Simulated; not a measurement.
## Run report: YbGe₂Ru₂, single-point calculation

- system: YbGe₂Ru₂ (I4/mmm, 5 atoms in the cell)
- method: DFT r2SCAN, scalar-relativistic, plane waves, PAW, no spin polarisation

It belongs to a series of runs on one base structure; here: bands on a fine mesh, Fermi surface. Figures and captions count atoms from 1; the log counts them from 0 in places.

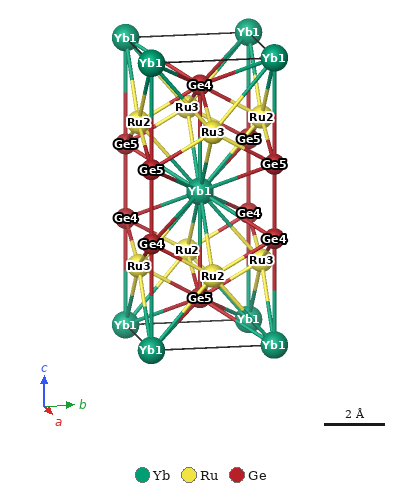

Figure 1. The input geometry (ball-and-stick view of the cell 2 times as large as that of the calculation, set on its symmetry axes, seen slightly off an axis; atoms are numbered from 1 in the order of the input). An atom can appear more than once, as a periodic image.

Input file
```yaml
crystal:
  lattice:
    - [-2.0970088949, 2.0970088949, 4.9024191549]
    - [2.0970088949, -2.0970088949, 4.9024191549]
    - [2.0970088949, 2.0970088949, -4.9024191549]
  atoms:
    - { symbol: Yb, position: [0.0, 0.0, 0.0] }
    - { symbol: Ru, position: [0.75, 0.25, 0.5] }
    - { symbol: Ru, position: [0.25, 0.75, 0.5] }
    - { symbol: Ge, position: [0.3703774667, 0.3703774667, 0.0] }
    - { symbol: Ge, position: [0.6296225333, 0.6296225333, 0.0] }
basis:
  ecutwfc: 500
  ecutrho_ratio: 4
kpoints:
  mp_grid: { grid: [10, 10, 10] }
hamiltonian:
  xc: r2scan
scf:
  occupations: { method: gaussian, width: 0.05 }
output:
  forces: true
  stress: true
  eigenvalues: true
  eigenstates:
    nscf_kmesh: { grid: [16, 16, 16] }
    de_dk: true
    e_range: [-2.5, 2.5]
  write_density: true
  write_potential: true
  elf: true
  volumetric_format: npy
```

Run on 8 threads of Arm Neoverse V1, 24 GiB of memory available, shared host.

Launched with:
```bash
dft run input.yaml --threads 8 --pin off --max-ram 15360MiB --backend cpu --events-out ev --progress --plain --runs-dir out
```

The program's output
```
Engine: dft, aarch64-unknown-linux-gnu
Pseudopotentials: kind: paw
Pseudopotential: Yb, paw, valence charge 24, recommended cutoff 500 eV (meta_gga), Yb.paw
Pseudopotential: Ru, paw, valence charge 16, recommended cutoff 500 eV (meta_gga), Ru.paw
Pseudopotential: Ge, paw, valence charge 14, recommended cutoff 500 eV (meta_gga), Ge.paw
Functional definition: r2SCAN
  parameter k0 = 0.174
  parameter k1 = 0.065
  parameter a1 = 4.9479
  exchange = r2scan_x(k0 = k0, k1 = k1, a1 = a1)
  correlation = r2scan_c
Crystal: 5 atoms, lattice volume = 86.232 Å³
Basis set: ecut = 500 eV, 2209 PW (Γ), exchange–correlation on 180×180×180 points (64 copies of the dense FFT grid, shifted against one another)
Bands: 51, of which v1, the nominal top of the filled ones, is band 42 counted from 1 (41 counted from 0)
Symmetry: 16 space group operations
Space group: I4/mmm (ITA 139), of the structure as read, at distance tolerance 4.4e-5 Å
k-points: 102 of 1000
Non-local potential: Yb, projectors of the file, l = 0: 3, l = 1: 2, l = 2: 2, l = 3: 3
Non-local potential: Ru, projectors of the file, l = 0: 3, l = 1: 2, l = 2: 2, l = 3: 1
Non-local potential: Ge, projectors of the file, l = 0: 2, l = 1: 2, l = 2: 3, l = 3: 1
PAW form: soft (Blöchl's): semilocal exchange-correlation on the pseudo side does not see the compensation charge
PAW frozen core: Yb, regenerated for the run's functional (the file was generated under x = pbe(κ = 0.804, μ = 0.2195149727645171), c = pbe(β = 0.06672455060314922))
PAW frozen core: Ru, regenerated for the run's functional (the file was generated under x = pbe(κ = 0.804, μ = 0.2195149727645171), c = pbe(β = 0.06672455060314922))
PAW frozen core: Ge, regenerated for the run's functional (the file was generated under x = pbe(κ = 0.804, μ = 0.2195149727645171), c = pbe(β = 0.06672455060314922))
PAW one-centre angular grid: Yb, 2702 points (default); XC on 160 Gauss nodes
PAW one-centre angular grid: Ru, 590 points (default); XC on 160 Gauss nodes
PAW one-centre angular grid: Ge, 590 points (default); XC on 160 Gauss nodes
Initial density: superposition of atomic densities (neutral atoms: chi_scale 0, normalization atom), corrected by the library's trained network
Initial wavefunctions: pseudopotential atomic-orbital guess
Functional: x = r2scan, c = r2scan; τ floored in thin density (d = 2e-4 eV/Å³)
SCF iter   1: F=—  HF=-34196.189698 eV  |F-HF|=—  |Δ(HF+E_count)|=         —  Δρ=3.71e-2  dr2=1.13e0  dr2_τ=3.69e-2  ethr=1.77e-3  ⟨swp⟩=6.1  Hψ=19278  notcnv=0  defer=5
preconditioner: auto → Kerker (q_TF=auto, 2.716 Å⁻¹)  [metal: Δε(μ)=0.002 eV  Ē_g=15.317 eV  σ=0.050 eV  W_gap=0.03  n_scr=32 (ndim 8)  ℏωp=32.5 eV  f_vac=0.000  D(μ)=2.73/eV (n_scr^D=14)]
SCF iter   2: F=—  HF=-34200.823427 eV  |F-HF|=—  |Δ(HF+E_count)|=    4.63e0  Δρ=4.76e-1  dr2=2.07e2  dr2_τ=8.20e-1  ethr=1.34e-3  ⟨swp⟩=4.8  Hψ=12409  notcnv=0  defer=358  recentre
SCF iter   3: F=—  HF=-34196.187254 eV  |F-HF|=—  |Δ(HF+E_count)|=    4.64e0  Δρ=3.21e-2  dr2=8.27e-1  dr2_τ=1.03e-2  ethr=1.34e-3  ⟨swp⟩=4.0  Hψ=13496  notcnv=0  defer=160
SCF iter   4: F=—  HF=-34196.120516 eV  |F-HF|=—  |Δ(HF+E_count)|=   6.67e-2  Δρ=1.96e-2  dr2=3.11e-1  dr2_τ=2.92e-3  ethr=9.85e-4  ⟨swp⟩=2.0  Hψ=6770  notcnv=0  defer=176
SCF iter   5: F=—  HF=-34196.100408 eV  |F-HF|=—  |Δ(HF+E_count)|=   2.01e-2  Δρ=3.99e-3  dr2=2.54e-2  dr2_τ=1.60e-3  ethr=3.70e-4  ⟨swp⟩=2.9  Hψ=9834  notcnv=0  defer=348
SCF iter   6: F=—  HF=-34196.116551 eV  |F-HF|=—  |Δ(HF+E_count)|=   1.61e-2  Δρ=2.62e-2  dr2=6.52e-1  dr2_τ=2.27e-3  ethr=3.02e-5  ⟨swp⟩=2.3  Hψ=8007  notcnv=0  defer=353
SCF iter   7: F=—  HF=-34196.113074 eV  |F-HF|=—  |Δ(HF+E_count)|=   3.48e-3  Δρ=2.44e-2  dr2=5.52e-1  dr2_τ=2.39e-3  ethr=3.02e-5  ⟨swp⟩=2.2  Hψ=5764  notcnv=0  defer=353
SCF iter   8: F=—  HF=-34196.104986 eV  |F-HF|=—  |Δ(HF+E_count)|=   8.09e-3  Δρ=1.49e-2  dr2=2.08e-1  dr2_τ=6.19e-4  ethr=3.02e-5  ⟨swp⟩=1.1  Hψ=5649  notcnv=0  defer=344
SCF iter   9: F=—  HF=-34196.102148 eV  |F-HF|=—  |Δ(HF+E_count)|=   2.84e-3  Δρ=9.88e-3  dr2=9.20e-2  dr2_τ=2.73e-4  ethr=3.02e-5  ⟨swp⟩=1.0  Hψ=5002  notcnv=0  defer=343
SCF iter  10: F=—  HF=-34196.099880 eV  |F-HF|=—  |Δ(HF+E_count)|=   2.27e-3  Δρ=3.13e-3  dr2=9.87e-3  dr2_τ=6.48e-5  ethr=3.02e-5  ⟨swp⟩=1.0  Hψ=4860  notcnv=0  defer=343
SCF iter  11: F=—  HF=-34196.099854 eV  |F-HF|=—  |Δ(HF+E_count)|=   2.54e-5  Δρ=3.20e-3  dr2=8.78e-3  dr2_τ=3.20e-5  ethr=1.17e-5  ⟨swp⟩=2.0  Hψ=5601  notcnv=0  defer=339
SCF iter  12: F=—  HF=-34196.099641 eV  |F-HF|=—  |Δ(HF+E_count)|=   2.14e-4  Δρ=1.87e-3  dr2=3.07e-3  dr2_τ=1.73e-5  ethr=1.05e-5  ⟨swp⟩=1.0  Hψ=4982  notcnv=0  defer=339
SCF iter  13: F=—  HF=-34196.099566 eV  |F-HF|=—  |Δ(HF+E_count)|=   7.49e-5  Δρ=8.95e-4  dr2=7.20e-4  dr2_τ=2.29e-6  ethr=3.66e-6  ⟨swp⟩=1.0  Hψ=4868  notcnv=0  defer=339
SCF iter  14: F=—  HF=-34196.099532 eV  |F-HF|=—  |Δ(HF+E_count)|=   3.37e-5  Δρ=8.48e-5  dr2=7.03e-6  dr2_τ=8.50e-8  ethr=8.57e-7  ⟨swp⟩=1.6  Hψ=5808  notcnv=0  defer=339
SCF iter  15: F=—  HF=-34196.099630 eV  |F-HF|=—  |Δ(HF+E_count)|=   9.79e-5  Δρ=4.99e-5  dr2=1.93e-6  dr2_τ=6.93e-9  ethr=8.37e-9  ⟨swp⟩=2.0  Hψ=8225  notcnv=0  defer=339
SCF iter  16: F=—  HF=-34196.099630 eV  |F-HF|=—  |Δ(HF+E_count)|=   4.47e-9  Δρ=2.91e-5  dr2=7.80e-7  dr2_τ=7.24e-9  ethr=2.29e-9  ⟨swp⟩=2.0  Hψ=5885  notcnv=0  defer=339
SCF iter  17: F=—  HF=-34196.099630 eV  |F-HF|=—  |Δ(HF+E_count)|=   2.08e-8  Δρ=1.40e-5  dr2=2.00e-7  dr2_τ=1.32e-9  ethr=9.28e-10  ⟨swp⟩=1.3  Hψ=4950  notcnv=0  defer=339
SCF iter  18: F=—  HF=-34196.099630 eV  |F-HF|=—  |Δ(HF+E_count)|=   6.24e-9  Δρ=1.27e-5  dr2=1.59e-7  dr2_τ=4.84e-10  ethr=2.39e-10  ⟨swp⟩=1.3  Hψ=5134  notcnv=0  defer=339
SCF iter  19: F=—  HF=-34196.099630 eV  |F-HF|=—  |Δ(HF+E_count)|=   4.74e-9  Δρ=1.03e-6  dr2=1.47e-9  dr2_τ=7.33e-11  ethr=1.89e-10  ⟨swp⟩=1.1  Hψ=4872  notcnv=0  defer=339
SCF iter  20: F=—  HF=-34196.099630 eV  |F-HF|=—  |Δ(HF+E_count)|=  2.55e-10  Δρ=6.91e-7  dr2=3.98e-10  dr2_τ=1.85e-11  ethr=1.75e-12  ⟨swp⟩=2.2  Hψ=9055  notcnv=0  defer=339
SCF iter  21: F=—  HF=-34196.099630 eV  |F-HF|=—  |Δ(HF+E_count)|=  1.46e-11  Δρ=8.81e-7  dr2=5.82e-10  dr2_τ=1.88e-12  ethr=1.00e-12  ⟨swp⟩=2.0  Hψ=5862  notcnv=0  defer=339
SCF iter  22: F=-34196.099630 eV  HF=-34196.099630 eV  |F-HF|=7.28e-12  |Δ(HF+E_count)|=  2.91e-11  Δρ=1.04e-7  dr2=8.02e-12  dr2_τ=4.39e-13  ethr=1.00e-12  ⟨swp⟩=12.0  Hψ=34604  notcnv=0
SCF 1 converged in 22 iterations: F = -34196.099630 eV  dr2 = 8.02e-12
  greatest PAW one-centre occupation: 0.998 electrons in one spin orbital (limit 2), on the Ge atom at site 4 (counted from 0), in its partial waves of l = 2
```

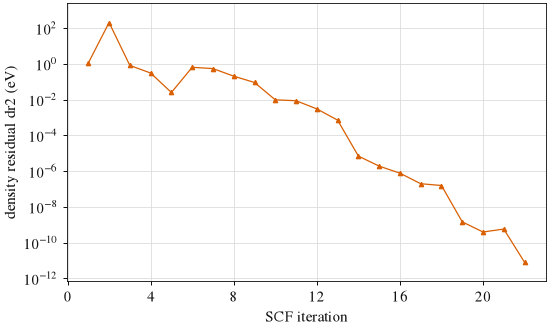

Figure 2. Convergence of the self-consistent field: density residual dr2 against the SCF iteration. The residual falls unevenly and jumps up by a factor of two or more 2 times on the way down.

```
NSCF: frozen V_eff on 349 k-points
SCF converged after 22 iterations
Free energy (F): -34196.099630 eV
Harris-Foulkes:  -34196.099630 eV  (|F-HF|=7.28e-12)
Internal energy: -34196.094725 eV  (E = F + TS)
E sigma→0 (E₀):  -34196.097178 eV
Entropy (-TS):   -0.004905 eV (-0.981 meV/atom)
Fermi energy:    16.344221 eV
--- Per-component energies (eV) ---
  E_band       = -288.111589
  E_kinetic    = 1620.695652
  E_local      = -12568.294304  (includes V_loc(G=0)·N_el)
  E_nonlocal   = 2068.665267
  E_hartree    = 5211.769618
  E_xc         = -673.322014
  E_vxc        = -907.638690  (∫ρ·V_xc dr)
  E_paw        = -18388.123181  (= ΣΔE_a)
  E_vpaw       = -985.259222  (= ΣTr[D̂ρ^β])
  E_aug_tail   = 0.000203  (compensation charges beyond the density's cutoff)
  E_vtau       = 60.180132  (kinetic-family band-sum trace: ∫τ·v_τ [+ j·A + Jᵃ·Aᵃ] dr)
  E_ewald      = -11465.541730
  E_core_change = -1.944236  (= ΣΔE_core)
  E_smearing   = -0.004905  (= −TS)
  E_closure    = 0.000000  (closes the sum)
  Σ components = -34196.099630   (vs F -34196.099630, Δ=0.00e0)
--- Forces (eV/Å), atoms counted from 1 ---
  atom   1  Yb     0.00000000     0.00000000     0.00000000
  atom   2  Ru     0.00000000     0.00000000     0.00000000
  atom   3  Ru     0.00000000    -0.00000000     0.00000000
  atom   4  Ge     0.00000000    -0.00000000     0.01349514
  atom   5  Ge     0.00000000     0.00000000    -0.01349514
  max |Σ_I F_I| component: 1.39e-17 eV/Å
--- Stress (GPa, compression-positive) ---
        3.627469       0.000000      -0.000000
        0.000000       3.627469      -0.000000
        0.000000       0.000000       3.555942
  P = ⅓ Tr σ = 3.6036 GPa (36.036 kbar)
--- Band table (eV; the first three rows and the last of 102) ---
  k-point 0: bands = ["-57.7800", "-57.7406", "-36.5369", "-27.2059", "-27.2059", "-26.9977", "-26.9872", "-26.9872", "-26.9450", "-8.3771", "-8.3488", "-8.3488", "-8.2560", "-8.2419", "-8.2412", "-8.2289", "-8.2288", "-8.2288", "-8.2073", "-8.2004", "-8.2004", "-8.0974", "4.7875", "7.9828", "10.5962", "12.2404", "12.2404", "12.8166", "14.0093", "14.6690", "14.6690", "15.3597", "15.8771", "16.0157", "16.0539", "16.0791", "16.0791", "16.1186", "16.1186", "16.3513", "16.3822", "16.4140", "16.4140", "17.4052", "17.9064", "20.0722", "20.0722", "20.6049", "21.1161", "22.2068", "23.7000"]
  k-point 1: bands = ["-57.7781", "-57.7425", "-36.5367", "-27.2089", "-27.1832", "-27.0115", "-26.9949", "-26.9851", "-26.9472", "-8.3790", "-8.3534", "-8.3439", "-8.2595", "-8.2553", "-8.2436", "-8.2410", "-8.2297", "-8.2267", "-8.2072", "-8.1992", "-8.1797", "-8.1014", "4.9454", "8.0360", "10.7671", "11.9447", "12.3482", "12.9888", "13.7279", "14.3255", "15.0186", "15.3585", "15.7692", "15.9810", "16.0048", "16.0263", "16.0690", "16.0981", "16.1093", "16.2168", "16.2511", "16.3366", "16.3373", "17.2684", "18.1607", "19.1123", "20.5443", "20.8576", "21.8235", "22.9163", "22.9421"]
  k-point 2: bands = ["-57.7731", "-57.7473", "-36.5363", "-27.2170", "-27.1235", "-27.0746", "-26.9876", "-26.9796", "-26.9532", "-8.3829", "-8.3656", "-8.3297", "-8.3023", "-8.2583", "-8.2459", "-8.2410", "-8.2317", "-8.2261", "-8.2012", "-8.1981", "-8.1640", "-8.1076", "5.3571", "8.1717", "10.9815", "11.7078", "12.6366", "13.3210", "13.3721", "13.4467", "15.2222", "15.4509", "15.5404", "15.6066", "15.6638", "15.9972", "16.0691", "16.0941", "16.1001", "16.1743", "16.1919", "16.2399", "16.2951", "17.0324", "18.4054", "18.4261", "21.1608", "21.5483", "22.1945", "22.3758", "23.3951"]
  k-point 101: bands = ["-57.7800", "-57.7406", "-36.5371", "-27.2059", "-27.2059", "-26.9971", "-26.9872", "-26.9872", "-26.9446", "-8.3763", "-8.3479", "-8.3479", "-8.2515", "-8.2319", "-8.2300", "-8.2300", "-8.2244", "-8.2190", "-8.2172", "-8.1985", "-8.1985", "-8.1442", "5.8525", "6.4800", "10.7036", "12.4214", "12.4214", "12.8489", "13.5491", "13.9575", "13.9575", "14.4286", "15.9933", "15.9933", "16.0413", "16.0680", "16.0909", "16.1662", "16.1662", "16.4004", "16.8900", "16.8900", "17.9061", "18.1876", "19.6134", "20.6411", "20.6845", "20.8654", "21.9942", "21.9942", "22.9568"]
--- Fermi surface from the table of eigenstates, both spin states counted (twice the sheets' area in a run without spin) ---
  How far the three rows differ hints at the mesh's error and does not bound it.
  reading                E - E_F (eV)   area (Å⁻²)  resistivity times mean free path along x, y, z (Ω·m²), under one mean free path over the surface
  by tetrahedra                0.0075       15.783  1.6365e-15  1.6365e-15  3.0610e-15
  by the states' slopes  not read: the table lacks a row of a band that the level cuts (widen output.eigenstates.e_range, raise output.eigenstates.top_band)
  on every second point        0.0219       13.787  2.0352e-15  2.0352e-15  2.7013e-15
```

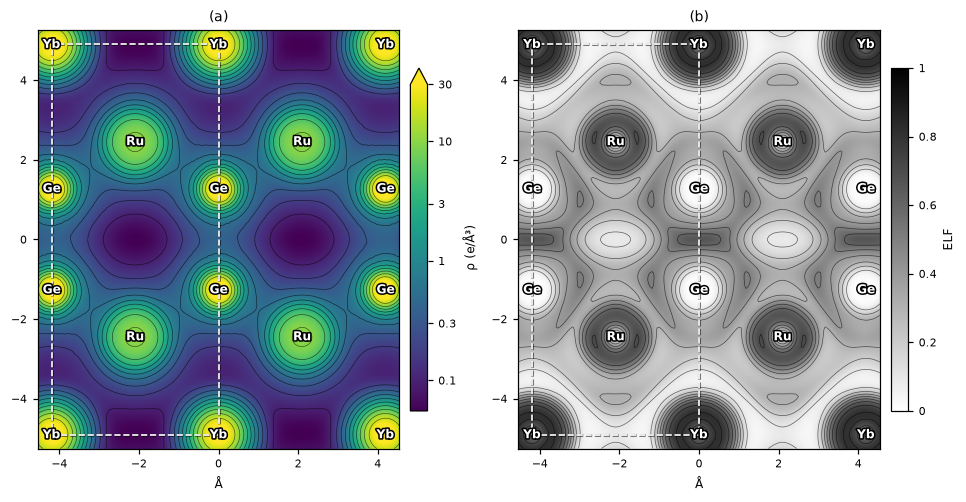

Figure 3. (a) valence pseudo-density; (b) ELF on the (010) plane of the conventional cell. The section cuts through Yb, Ru and Ge sites. Ge–Ru (2.41 Å): the density is about 0.56 e/Å³ at the midpoint; the ELF is about 0.40 at the midpoint; no shared electron pair. Ge–Ge (2.54 Å): ρ at the midpoint is about 0.41 e/Å³; the ELF peaks at about 0.65 between the atoms. Yb–Ru (3.23 Å): the density is about 0.15 e/Å³ at the midpoint; the ELF is about 0.20 at the midpoint; no localised pair between them. Yb–Ge (3.63 Å): ρ is about 0.11 e/Å³ halfway; the ELF is about 0.15 at the midpoint and 0.05 at its lowest between the atoms, which marks ionic bonding with no shared pair. Away from the nuclei the density in this plane falls to 0.06 e/Å³ at its lowest. The strong features right at Yb and Ru lie inside the PAW spheres (semicore, d or f shells) and say nothing about bonding. In a PAW calculation such maps are meaningful between the atoms, not at the nuclei.

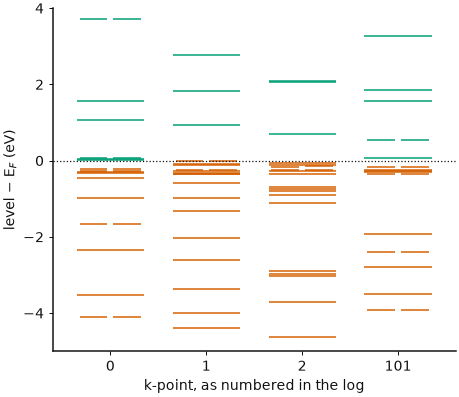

Figure 4. Kohn–Sham levels near the Fermi level (dotted) at the few k-points that the log prints; levels within 0.02 eV of each other stand side by side. The system is metallic on the full mesh.

Results in brief

```json
{"quantity": "outcome", "value": "converged"}
{"quantity": "space group (tolerance 0.01 Å)", "value": "I4/mmm (139)"}
{"quantity": "electrons treated", "value": "84"}
{"quantity": "free energy", "value": "−34196.0996 eV"}
{"quantity": "Fermi energy", "value": "16.344 eV"}
{"quantity": "gap on the k-point mesh", "value": "none (metallic)"}
{"quantity": "pressure", "value": "3.60 GPa"}
{"quantity": "largest force (length of the vector)", "value": "0.013 eV/Å"}
{"quantity": "wall time", "value": "33 s (CPU time 4.3 min)"}
{"quantity": "peak memory", "value": "1.6 GiB"}
```
